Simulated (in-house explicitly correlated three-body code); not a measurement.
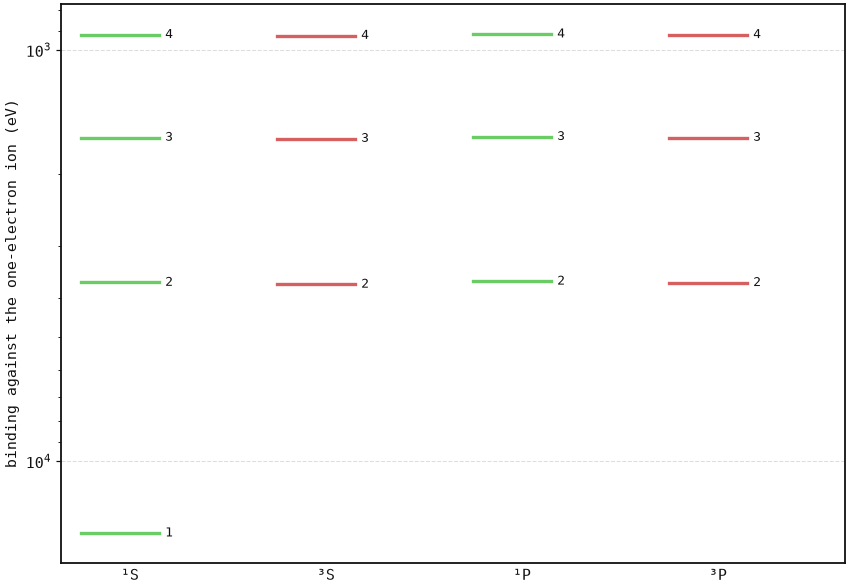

Two electrons around a point charge Z = 33.796. Computed variationally in 260 exponentially correlated functions with an in-house code, non-relativistic, converged to about 10⁻⁸ of the energy. The plot shows the bound S and P states that converged, by term and principal number n, on a logarithmic scale of binding.

### How do singlets and triplets lie?

The ground state is bound by 14.97 keV. The n = 2 states drawn run, from the deepest, 2 ³S (3713 eV), 2 ³P (3679 eV), 2 ¹S (3675 eV), 2 ¹P (3650 eV). Exchange puts 2 ³S below 2 ¹S by 38.6 eV and 2 ³P below 2 ¹P by 29.1 eV. Quantum defects n − (Z − 1)/√(2 E(binding)): 2 ³S 0.015, 2 ³P 0.006, 2 ¹S 0.004, 2 ¹P −0.002.

Run time: the run behind this needed 72 s of wall time on one thread of Arm Neoverse N1. The host was shared with other jobs.
